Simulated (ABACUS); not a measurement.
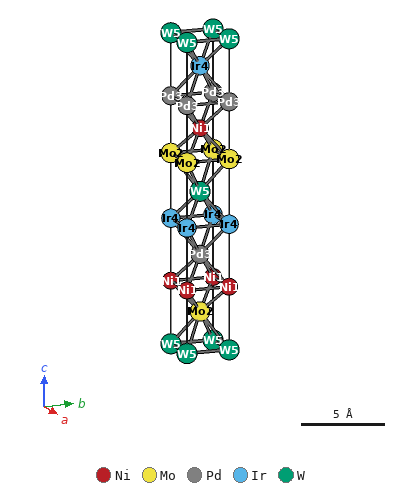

The input geometry (ball-and-stick view of the cell 2 times as large as that of the calculation, set on its symmetry axes, seen slightly off an axis; atoms are numbered from 1 in the order of the input). An atom can appear more than once, as a periodic image. Near neighbours in the periodic cell (some may lie outside the picture): Ni has 4 Mo at 2.60 Å, 4 Ni at 2.74 Å and 4 Pd at 2.67 Å; Mo has 4 Mo at 2.74 Å, 4 Ni at 2.60 Å and 4 W at 2.94 Å; Pd has 4 Ir at 2.83 Å, 4 Ni at 2.67 Å and 4 Pd at 2.74 Å; Ir has 4 Ir at 2.74 Å, 4 Pd at 2.83 Å and 4 W at 2.69 Å; W has 4 Ir at 2.69 Å, 4 Mo at 2.94 Å and 4 W at 2.74 Å.

**Band-structure run of NiMoIrPdW (part 1 of 2)**

System: NiMoIrPdW (I4mm, 5 atoms in the cell).
Method: Kohn-Sham DFT of a periodic cell, HCTH407, GBRV ultrasoft 1.5 PBE, spin-polarised (ABACUS 3.10.1).

The structure was built on a prototype by a generator; it need not be a known phase. It belongs to a series of runs on one base structure; here: bands on the converged density.

## Input file
```
INPUT_PARAMETERS
suffix              NiMoIrPdW
calculation         nscf
basis_type          pw
pseudo_dir          ./
symmetry            -1
dft_functional      GGA_XC_HCTH_407
ecutwfc             40.0
pseudo_rcut         10
nspin               2
nbands              55
ks_solver           dav
smearing_method     fd
smearing_sigma      0.00367493
scf_thr             1e-08
scf_nmax            100
mixing_type         broyden
mixing_beta         0.4
ecutrho             320.0
init_chg            file
pw_diag_thr         1e-07
out_band            1
kpar                4
```

## File STRU
```
ATOMIC_SPECIES
Ni 58.6934 ni_pbe_v1.4.uspp.F.UPF
Mo 95.9500 mo_pbe_v1.uspp.F.UPF
Pd 106.4200 pd_pbe_v1.4.uspp.F.UPF
Ir 192.2170 ir_pbe_v1.2.uspp.F.UPF
W 183.8400 w_pbe_v1.2.uspp.F.UPF

LATTICE_CONSTANT
1.8897261246

LATTICE_VECTORS
-1.3700400000 1.3700400000 9.7164700000
1.3700400000 -1.3700400000 9.7164700000
1.3700400000 1.3700400000 -9.7164700000

ATOMIC_POSITIONS
Direct

Ni
0.0
1
0.1986200000 0.1986200000 0.0000000000 1 1 1 mag 1

Mo
0.0
1
0.6092200000 0.6092200000 0.0000000000 1 1 1 mag 1

Pd
0.0
1
0.7931000000 0.7931000000 0.0000000000 1 1 1 mag 0

Ir
0.0
1
0.3994400000 0.3994400000 0.0000000000 1 1 1 mag 0.6

W
0.0
1
0.9956500000 0.9956500000 0.0000000000 1 1 1 mag 0
```

## File KPT
```
K_POINTS
13
Line
0.00000000 0.00000000 0.00000000 6 // G
-0.50000000 0.50000000 0.00000000 6 // X
-0.50000000 0.50000000 -0.00994076 6 // Y
-0.25497038 0.25497038 -0.25497038 6 // S
0.00000000 0.00000000 0.00000000 6 // G
0.50000000 0.50000000 -0.50000000 6 // Z
0.25497038 0.74502962 -0.74502962 6 // S1
0.00000000 0.50000000 -0.50000000 6 // N
-0.25000000 0.75000000 -0.25000000 6 // P
0.00994076 0.99005924 -0.50000000 6 // Y1
0.50000000 0.50000000 -0.50000000 1 // Z
-0.50000000 0.50000000 0.00000000 6 // X
-0.25000000 0.75000000 -0.25000000 1 // P
```

Command:
```bash
OMP_NUM_THREADS=1 mpirun -np 4 abacus > log
```

## Output
```
ABACUS v3.10.1

               Atomic-orbital Based Ab-initio Computation at UStc

 ------------------------------------------------------------------------------------

 READING GENERAL INFORMATION
                           global_out_dir = OUT.NiMoIrPdW/
                           global_in_card = INPUT
                               pseudo_dir = ./
                              orbital_dir =
                                    DSIZE = 4
                                    GSIZE = 1

 READING UNITCELL INFORMATION
                                    ntype = 5
                  lattice constant (Bohr) = 1.88973
              lattice constant (Angstrom) = 1

 READING ATOM TYPE 1
                               atom label = Ni
                      L=0, number of zeta = 1
                      L=1, number of zeta = 1
                      L=2, number of zeta = 1
             number of atom for this type = 1
               magnetization of element 1 = 1

 READING ATOM TYPE 2
                               atom label = Mo
                      L=0, number of zeta = 1
                      L=1, number of zeta = 1
                      L=2, number of zeta = 1
             number of atom for this type = 1
               magnetization of element 2 = 1

 READING ATOM TYPE 3
                               atom label = Pd
                      L=0, number of zeta = 1
                      L=1, number of zeta = 1
                      L=2, number of zeta = 1
             number of atom for this type = 1
               magnetization of element 3 = 0

 READING ATOM TYPE 4
                               atom label = Ir
                      L=0, number of zeta = 1
                      L=1, number of zeta = 1
                      L=2, number of zeta = 1
             number of atom for this type = 1
               magnetization of element 4 = 0.6

 READING ATOM TYPE 5
                               atom label = W
                      L=0, number of zeta = 1
                      L=1, number of zeta = 1
                      L=2, number of zeta = 1
             number of atom for this type = 1
               magnetization of element 5 = 0

                        TOTAL ATOM NUMBER = 5
DIRECT COORDINATES
    atom                   x                   y                   z     mag                  vx                  vy                  vz
taud_Ni1            0.1986200000        0.1986200000        0.0000000000  1.0000        0.0000000000        0.0000000000        0.0000000000
taud_Mo1            0.6092200000        0.6092200000        0.0000000000  1.0000        0.0000000000        0.0000000000        0.0000000000
taud_Pd1            0.7931000000        0.7931000000        0.0000000000  0.0000        0.0000000000        0.0000000000        0.0000000000
taud_Ir1            0.3994400000        0.3994400000        0.0000000000  0.6000        0.0000000000        0.0000000000        0.0000000000
taud_W1            0.9956500000        0.9956500000        0.0000000000  0.0000        0.0000000000        0.0000000000        0.0000000000

                          Volume (Bohr^3) = 492.302
                             Volume (A^3) = 72.9515

 Lattice vectors: (Cartesian coordinate: in unit of a_0)
             -1.37004            +1.37004            +9.71647
             +1.37004            -1.37004            +9.71647
             +1.37004            +1.37004            -9.71647
 Reciprocal vectors: (Cartesian coordinate: in unit of 2 pi/a_0)
                   +0           +0.364953           +0.051459
            +0.364953                  +0           +0.051459
            +0.364953           +0.364953                  +0
 The esolver type has been set to : ksdft_pw

                PAO radial cut off (Bohr) = 10

 Read in pseudopotential file is ni_pbe_v1.4.uspp.F.UPF
                     pseudopotential type = US
          exchange-correlation functional = PBE
                 nonlocal core correction = 1
                        valence electrons = 18
                                     lmax = 2
                           number of zeta = 5
                     number of projectors = 6
                           L of projector = 0
                           L of projector = 0
                           L of projector = 1
                           L of projector = 1
                           L of projector = 2
                           L of projector = 2
 XC functional updated to : GGA_XC_HCTH_407
          exchange-correlation functional = GGA_XC_HCTH_407
                PAO radial cut off (Bohr) = 10

 Read in pseudopotential file is mo_pbe_v1.uspp.F.UPF
                     pseudopotential type = US
          exchange-correlation functional = PBE
                 nonlocal core correction = 1
                        valence electrons = 14
                                     lmax = 2
                           number of zeta = 5
                     number of projectors = 6
                           L of projector = 0
                           L of projector = 0
                           L of projector = 1
                           L of projector = 1
                           L of projector = 2
                           L of projector = 2
 XC functional updated to : GGA_XC_HCTH_407
          exchange-correlation functional = GGA_XC_HCTH_407
                PAO radial cut off (Bohr) = 10

 Read in pseudopotential file is pd_pbe_v1.4.uspp.F.UPF
                     pseudopotential type = US
          exchange-correlation functional = PBE
                 nonlocal core correction = 1
                        valence electrons = 16
                                     lmax = 2
                           number of zeta = 4
                     number of projectors = 6
                           L of projector = 0
                           L of projector = 0
                           L of projector = 1
                           L of projector = 1
                           L of projector = 2
                           L of projector = 2
 XC functional updated to : GGA_XC_HCTH_407
          exchange-correlation functional = GGA_XC_HCTH_407
                PAO radial cut off (Bohr) = 10

 Read in pseudopotential file is ir_pbe_v1.2.uspp.F.UPF
                     pseudopotential type = US
          exchange-correlation functional = PBE
                 nonlocal core correction = 1
                        valence electrons = 15
                                     lmax = 2
                           number of zeta = 4
                     number of projectors = 7
                           L of projector = 0
                           L of projector = 0
                           L of projector = 1
                           L of projector = 1
                           L of projector = 1
                           L of projector = 2
                           L of projector = 2
 XC functional updated to : GGA_XC_HCTH_407
          exchange-correlation functional = GGA_XC_HCTH_407
                PAO radial cut off (Bohr) = 10

 Read in pseudopotential file is w_pbe_v1.2.uspp.F.UPF
                     pseudopotential type = US
          exchange-correlation functional = PBE
                 nonlocal core correction = 1
                        valence electrons = 14
                                     lmax = 3
                           number of zeta = 5
                     number of projectors = 8
                           L of projector = 0
                           L of projector = 0
                           L of projector = 0
                           L of projector = 1
                           L of projector = 1
                           L of projector = 2
                           L of projector = 2
                           L of projector = 3
 XC functional updated to : GGA_XC_HCTH_407
          exchange-correlation functional = GGA_XC_HCTH_407
     initial pseudo atomic orbital number = 63
 The readin total magnetization is 2.6

 SETUP THE ELECTRONS NUMBER
            electron number of element Ni = 18
      total electron number of element Ni = 18
            electron number of element Mo = 14
      total electron number of element Mo = 14
            electron number of element Pd = 16
      total electron number of element Pd = 16
            electron number of element Ir = 15
      total electron number of element Ir = 15
             electron number of element W = 14
       total electron number of element W = 14
            AUTOSET number of electrons:  = 77
                           occupied bands = 39
                                   NBANDS = 55
                                   NLOCAL = 45

%%%%%%%%%%%%%%%%%%%%%%%%%%%%%%%%%%%%%%%%%%%%%%%%%%%%%%%%%%%%%%%%%%%%%%%%%%%%%%%%%%%%%%%%%%%%%%%%%%%%%%%%%%
 Warning: the number of valence electrons in pseudopotential > 10 for Ni: [Ar] 3d8 4s2
 Warning: the number of valence electrons in pseudopotential > 6 for Mo: [Kr] 4d5 5s1
 Warning: the number of valence electrons in pseudopotential > 10 for Pd: [Kr] 4d10
 Warning: the number of valence electrons in pseudopotential > 9 for Ir: [Xe] 4f14 5d7 6s2
 Warning: the number of valence electrons in pseudopotential > 6 for W: [Xe] 4f14 5d4 6s2
 Pseudopotentials with additional electrons can yield (more) accurate outcomes, but may be less efficient.
 If you're confident that your chosen pseudopotential is appropriate, you can safely ignore this warning.
%%%%%%%%%%%%%%%%%%%%%%%%%%%%%%%%%%%%%%%%%%%%%%%%%%%%%%%%%%%%%%%%%%%%%%%%%%%%%%%%%%%%%%%%%%%%%%%%%%%%%%%%%%

 SETUP THE PLANE WAVE BASIS
 energy cutoff for charge/potential (unit:Ry) = 160
            fft grid for charge/potential = [ 75, 75, 75 ]
                        fft grid division = [ 1, 1, 1 ]
        big fft grid for charge/potential = [ 108, 108, 108 ]
                                     nbxx = 1259712
                                     nrxx = 421875

 SETUP PLANE WAVES FOR CHARGE/POTENTIAL
                    number of plane waves = 16817
                         number of sticks = 1703

 PARALLEL PW FOR CHARGE/POTENTIAL
     PROC   COLUMNS(POT)             PW
        1           1703          16817
 --------------- sum -------------------
        1           1703          16817
                            number of |g| = 1228
                                  max |g| = 14.4411
                                  min |g| = 0

 energy cutoff for dense charge/potential (unit:Ry) = 320
      fft grid for dense charge/potential = [ 108, 108, 108 ]
                                     nrxx = 1259712

 SETUP PLANE WAVES FOR dense CHARGE/POTENTIAL
                    number of plane waves = 47557
                         number of sticks = 3413

 PARALLEL PW FOR dense CHARGE/POTENTIAL
     PROC   COLUMNS(POT)             PW
        1           3413          47557
 --------------- sum -------------------
        1           3413          47557
                            number of |g| = 3121
                                  max |g| = 28.9345
                                  min |g| = 0

----------- Double Check Mixing Parameters Begin ------------
mixing_type: broyden
mixing_beta: 0.4
mixing_gg0: 1
mixing_gg0_min: 0.1
mixing_beta_mag: 1.6
mixing_gg0_mag: 0
mixing_ndim: 8
----------- Double Check Mixing Parameters End ------------

 SETUP K-POINTS
                                    nspin = 2
                                   nkstot = 68
K-POINTS DIRECT COORDINATES
 KPOINTS    DIRECT_X    DIRECT_Y    DIRECT_Z  WEIGHT
       1  0.00000000  0.00000000  0.00000000  1.0000
       2 -0.08333333  0.08333333  0.00000000  1.0000
       3 -0.16666667  0.16666667  0.00000000  1.0000
       4 -0.25000000  0.25000000  0.00000000  1.0000
       5 -0.33333333  0.33333333  0.00000000  1.0000
       6 -0.41666667  0.41666667  0.00000000  1.0000
       7 -0.50000000  0.50000000  0.00000000  1.0000
       8 -0.50000000  0.50000000 -0.00165679  1.0000
       9 -0.50000000  0.50000000 -0.00331359  1.0000
      10 -0.50000000  0.50000000 -0.00497038  1.0000
      11 -0.50000000  0.50000000 -0.00662717  1.0000
      12 -0.50000000  0.50000000 -0.00828397  1.0000
      13 -0.50000000  0.50000000 -0.00994076  1.0000
      14 -0.45916173  0.45916173 -0.05077903  1.0000
      15 -0.41832346  0.41832346 -0.09161730  1.0000
      16 -0.37748519  0.37748519 -0.13245557  1.0000
      17 -0.33664692  0.33664692 -0.17329384  1.0000
      18 -0.29580865  0.29580865 -0.21413211  1.0000
      19 -0.25497038  0.25497038 -0.25497038  1.0000
      20 -0.21247532  0.21247532 -0.21247532  1.0000
      21 -0.16998025  0.16998025 -0.16998025  1.0000
      22 -0.12748519  0.12748519 -0.12748519  1.0000
      23 -0.08499013  0.08499013 -0.08499013  1.0000
      24 -0.04249506  0.04249506 -0.04249506  1.0000
      25  0.00000000  0.00000000  0.00000000  1.0000
      26  0.08333333  0.08333333 -0.08333333  1.0000
      27  0.16666667  0.16666667 -0.16666667  1.0000
      28  0.25000000  0.25000000 -0.25000000  1.0000
      29  0.33333333  0.33333333 -0.33333333  1.0000
      30  0.41666667  0.41666667 -0.41666667  1.0000
[... 38 further k points ...]

           k-point number in this process = 17
       minimum distributed K point number = 17
                             nks(nspin=2) = 34
                          nkstot(nspin=2) = 136

[... K-POINTS CARTESIAN COORDINATES: 34 rows ...]

[... K-POINTS DIRECT COORDINATES: 34 rows ...]

 SETUP PLANE WAVES FOR WAVE FUNCTIONS
     energy cutoff for wavefunc (unit:Ry) = 40
              fft grid for wave functions = [ 75, 75, 75 ]
                    number of plane waves = 3057
                         number of sticks = 553

 PARALLEL PW FOR WAVE FUNCTIONS
     PROC   COLUMNS(POT)             PW
        1            553           3057
 --------------- sum -------------------
        1            553           3057

 SETUP NONLOCAL PSEUDOPOTENTIALS IN PLANE WAVE BASIS
 Ni non-local projectors:
 projector 1 L=0
 projector 2 L=0
 projector 3 L=1
 projector 4 L=1
 projector 5 L=2
 projector 6 L=2
 Mo non-local projectors:
 projector 1 L=0
 projector 2 L=0
 projector 3 L=1
 projector 4 L=1
 projector 5 L=2
 projector 6 L=2
 Pd non-local projectors:
 projector 1 L=0
 projector 2 L=0
 projector 3 L=1
 projector 4 L=1
 projector 5 L=2
 projector 6 L=2
 Ir non-local projectors:
 projector 1 L=0
 projector 2 L=0
 projector 3 L=1
 projector 4 L=1
 projector 5 L=1
 projector 6 L=2
 projector 7 L=2
 W non-local projectors:
 projector 1 L=0
 projector 2 L=0
 projector 3 L=0
 projector 4 L=1
 projector 5 L=1
 projector 6 L=2
 projector 7 L=2
 projector 8 L=3
      TOTAL NUMBER OF NONLOCAL PROJECTORS = 101

 Init Non-Local PseudoPotential table :
 Init Non-Local-Pseudopotential done.

                                     npwx = 2128

 Make real space PAO into reciprocal space.
       max mesh points in Pseudopotential = 819
     dq(describe PAO in reciprocal space) = 0.01
                                    max q = 763

 number of pseudo atomic orbitals for Ni is 5
WARNING: norm of atomic wavefunction # 5 of atomic type Ni is 0.999994, renormalized

 number of pseudo atomic orbitals for Mo is 5
WARNING: norm of atomic wavefunction # 3 of atomic type Mo is 0.999994, renormalized
WARNING: norm of atomic wavefunction # 4 of atomic type Mo is 0.999746, renormalized
WARNING: norm of atomic wavefunction # 5 of atomic type Mo is 0.988774, renormalized

 number of pseudo atomic orbitals for Pd is 4
WARNING: norm of atomic wavefunction # 3 of atomic type Pd is 0.999936, renormalized
WARNING: norm of atomic wavefunction # 4 of atomic type Pd is 0.995801, renormalized

 number of pseudo atomic orbitals for Ir is 4
WARNING: norm of atomic wavefunction # 2 of atomic type Ir is 0.999998, renormalized
WARNING: norm of atomic wavefunction # 3 of atomic type Ir is 0.999972, renormalized
WARNING: norm of atomic wavefunction # 4 of atomic type Ir is 0.996366, renormalized

 number of pseudo atomic orbitals for W is 5
WARNING: norm of atomic wavefunction # 3 of atomic type W is 0.999989, renormalized
WARNING: norm of atomic wavefunction # 4 of atomic type W is 0.999937, renormalized
WARNING: norm of atomic wavefunction # 5 of atomic type W is 0.99307, renormalized

 -------------------------------------------
 NONSELF-CONSISTENT
 -------------------------------------------

                                 init_chg = file
 try to read charge from file
 Read in the charge density: OUT.NiMoIrPdW//NiMoIrPdW-CHARGE-DENSITY.restart

 PW ALGORITHM --------------- ION=   1  ELEC=   1--------------------------------

 k(1/136) Iter steps (avg)=15 threshold=1e-07

 k(2/136) Iter steps (avg)=15 threshold=1e-07
 k(3/136) Iter steps (avg)=14 threshold=1e-07
 k(4/136) Iter steps (avg)=15 threshold=1e-07

 k(5/136) Iter steps (avg)=15 threshold=1e-07
```

Cost: the ABACUS run behind this (5 atoms in its input, one SCF iteration) took 2.1 min on 4 MPI ranks of Intel Xeon 6975P-C (Granite Rapids). The host was shared, so the time is rough.
